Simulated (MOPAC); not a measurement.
**GeSiH5SCl (SMILES Cl[SiH2][S][GeH3]) at PM7-**

Aim: the vertical ionisation energy of GeSiH5SCl at PM7-, from 2 runs. 

The calculation is run with MOPAC 23.2.5.

3 further runs of the same task are left out: 3 set aside as unsound or not needed.

### 1 The structure to begin with

The species is GeSiH5SCl (9 atoms), meant as a singlet with charge 0. SMILES: `Cl[SiH2][S][GeH3]`. Geometry: optimised at PM7-. This is one conformer, not always the lowest.

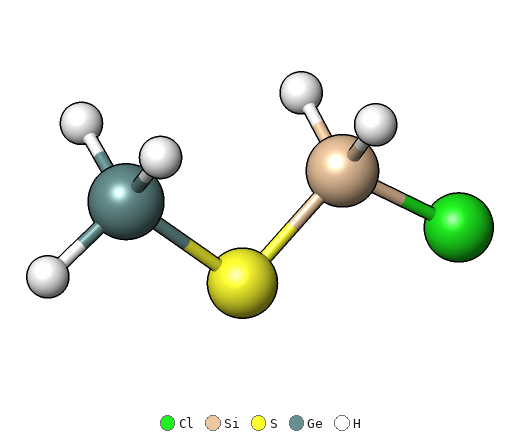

Viewed from a chosen angle; chlorine green, silicon light orange, sulfur yellow, germanium teal, hydrogen white.

### 2 Vibrational wavenumbers at PM7-

Input file run.mop:

```
PM7- THERMO(200,600,200) FORCE AUX(PRECISION=6) T=10M THREADS=1
ClGeH5SSi frequencies
Cl[SiH2][S][GeH3]
Cl -2.016807 1 1.863179 1 2.155286 1
Si -0.996897 1 0.422218 1 1.162763 1
S 0.200386 1 1.344687 1 -0.297317 1
Ge 1.175362 1 -0.431629 1 -1.196051 1
H -1.956619 1 -0.520073 1 0.581114 1
H -0.205157 1 -0.345604 1 2.127566 1
H 2.086346 1 0.119152 1 -2.290183 1
H 2.031988 1 -1.189075 1 -0.197451 1
H 0.176382 1 -1.377890 1 -1.837441 1
```

Command:

```console
mopac run.mop
```

run.out:

```text
MOPAC v23.2.5
PM7- CALCULATION RESULTS
[...]
           Empirical Formula: H5 Cl Si S Ge  =     9 atoms
      MOLECULAR POINT GROUP   :   Cs
[...]
 DIPOLE           X         Y         Z       TOTAL
 POINT-CHG.     4.577    -1.901     0.004     4.956
 HYBRID        -0.548     0.840    -0.000     1.003
 SUM            4.028    -1.060     0.004     4.166
          GRADIENT NORM =   0.01009
[...]
          ZERO POINT ENERGY      26.505 KCAL/MOL
[...]
 FREQUENCY            23.96         Cl1 -- Si2         +22.7% (999.0%)      0.0%
[...]
 FREQUENCY            79.56         Ge4 -- H 7         +32.2% (423.6%)      0.0%
[...]
 FREQUENCY          1955.81         Ge4 -- H 8         +49.9% ( 73.5%)     99.9%
[...]
 FREQUENCY          2198.61         Ge4 -- H 8         +35.7% ( 54.9%)     99.9%
[...]
 FREQUENCY          2271.04         Si2 -- H 6         +49.7% ( 71.3%)     98.4%
[...]
 FREQUENCY          2285.27         Si2 -- H 5         +49.8% ( 70.2%)     98.3%
[...]
   TEMP. (K)   PARTITION FUNCTION   H.O.F.    ENTHALPY  HEAT CAPACITY ENTROPY
                                   KCAL/MOL   CAL/MOLE    CAL/K/MOL  CAL/K/MOL
 298.00  VIB.     0.3301D+03                  3135.2846    19.7190    22.0455
         ROT.     0.4242D+06                   888.2803     2.9808    28.7309
         INT.     0.1400D+09                  4023.5649    22.6998    50.7763
         TRA.     0.2204D+28                  1480.4672     4.9680    41.3535
         TOT.                      -35.002    5504.0320    27.6678    92.1299
 200.00  VIB.     0.5576D+02                  1477.8691    13.7983    15.3800
         ROT.     0.2332D+06                   596.1613     2.9808    27.5422
[...]
           FORCE CONSTANT IN CARTESIAN COORDINATES (Millidynes/A)
    ATOM   CHEMICAL       X               Y               Z
   NUMBER   SYMBOL  FORCE CONSTANT  FORCE CONSTANT  FORCE CONSTANT
      1      Cl        3.237767        0.191275        0.169582
      2      Si        4.134702        3.974767        4.233760
      3       S        2.409400        2.700345        0.236008
      4      Ge        2.456320        2.900703        2.887666
      5       H        0.569578        0.968879        1.998361
      6       H        0.566896        0.966858        2.003063
      7       H        0.560024        2.051694        0.214423
      8       H        0.455709        0.734011        1.712693
      9       H        0.457880        0.735610        1.708922
[...]
 * JOB ENDED NORMALLY *
[...]
```

Run time: 0.16 s. Hardware: 1 thread of Intel Xeon 6975P-C (Granite Rapids), shared host.

### 3 The doublet cation: a single-point energy at PM7-

Input file job.mop:

```
DISP 1SCF CHARGE=1 PM7- AUX(PRECISION=9) THREADS=1
ClGeH5SSi

Cl    -2.016807 +1     1.863179 +1     2.155286 +1
Si    -0.996897 +1     0.422218 +1     1.162763 +1
S      0.200386 +1     1.344687 +1    -0.297317 +1
Ge     1.175362 +1    -0.431629 +1    -1.196051 +1
H     -1.956619 +1    -0.520073 +1     0.581114 +1
H     -0.205157 +1    -0.345604 +1     2.127566 +1
H      2.086346 +1     0.119152 +1    -2.290183 +1
H      2.031988 +1    -1.189075 +1    -0.197451 +1
H      0.176382 +1    -1.377890 +1    -1.837441 +1
```

Command:

```console
mopac job.mop
```

job.out:

```text
MOPAC v23.2.5
PM7- CALCULATION RESULTS
[...]
           Empirical Formula: H5 Cl Si S Ge  =     9 atoms
      MOLECULAR POINT GROUP   :   Cs
[...]
     SCF FIELD WAS ACHIEVED
[...]
                              SUM =        178.90146 KCAL/MOL = FINAL HEAT OF FORMATION
          TOTAL ENERGY            =       -692.58975 EV
          ELECTRONIC ENERGY       =      -1905.15297 EV
          CORE-CORE REPULSION     =       1212.56322 EV
          COSMO AREA              =        154.99 SQUARE ANGSTROMS
          COSMO VOLUME            =        154.65 CUBIC ANGSTROMS
          IONIZATION POTENTIAL    =         15.506196 EV
          ALPHA SOMO LUMO (EV)    =        -15.546 -7.292
          BETA  SOMO LUMO (EV)    =        -15.506 -8.872
          NO. OF ALPHA ELECTRONS  =         13
          NO. OF BETA  ELECTRONS  =         12
          MOLECULAR WEIGHT        =        173.2280         POINT GROUP:  Cs
[...]
                             CARTESIAN COORDINATES
   1   Cl       -2.016807000     1.863179000     2.155286000
   2   Si       -0.996897000     0.422218000     1.162763000
   3    S        0.200386000     1.344687000    -0.297317000
   4   Ge        1.175362000    -0.431629000    -1.196051000
   5    H       -1.956619000    -0.520073000     0.581114000
   6    H       -0.205157000    -0.345604000     2.127566000
   7    H        2.086346000     0.119152000    -2.290183000
   8    H        2.031988000    -1.189075000    -0.197451000
   9    H        0.176382000    -1.377890000    -1.837441000
           Empirical Formula: H5 Cl Si S Ge  =     9 atoms
      MOLECULAR POINT GROUP   :   Cs
[...]
              NET ATOMIC CHARGES AND DIPOLE CONTRIBUTIONS
  ATOM NO.   TYPE          CHARGE      No. of ELECS.   s-Pop       p-Pop       d-Pop
    1         Cl          -0.074030        7.0740     1.98276     5.08899     0.00229
    2         Si           0.138310        3.8617     0.89445     2.80054     0.16670
    3          S           0.274126        5.7259     1.87020     3.75927     0.09641
    4         Ge           0.099678        3.9003     1.02399     2.87633
    5          H           0.107439        0.8926     0.89256
    6          H           0.107381        0.8926     0.89262
    7          H           0.119453        0.8805     0.88055
    8          H           0.113827        0.8862     0.88617
    9          H           0.113816        0.8862     0.88618
 DIPOLE           X         Y         Z       TOTAL
 POINT-CHG.     2.326    -2.994    -2.295     4.432
 HYBRID        -0.065     1.151    -0.058     1.154
 SUM            2.261    -1.844    -2.352     3.748
[...]
                    (S**2)  =    0.768654
[...]
 * JOB ENDED NORMALLY *
[...]
```

Wall time 0.04 s (1 thread of Intel Xeon 6975P-C (Granite Rapids), shared host).

### 4 Summary of results

Level: PM7-.

| quantity | value |
| --- | --- |
| run 2, PM7-: heat of formation | -35.0 kcal/mol |
| run 2, PM7-: lowest harmonic wavenumber | 24 cm⁻¹ |
| run 2, PM7-: highest harmonic wavenumber | 2285 cm⁻¹ |
| run 2, PM7-: zero-point energy | 110.9 kJ/mol |
| doublet cation: total energy | -25.45220 Eh |
| doublet cation: HOMO energy (over α and β) | -15.51 eV |
| doublet cation: LUMO energy (over α and β) | -8.87 eV |
| doublet cation: heat of formation | 178.9 kcal/mol |
| doublet cation: ⟨S²⟩ | 0.769 |
| vertical ionisation energy (to the doublet cation) | 9.276 eV |

**Reading.** Removing an electron at fixed nuclei costs 9.28 eV (895 kJ/mol). All 21 modes (run 2, PM7-) are real, though the softest (24 cm⁻¹) is within numerical noise.
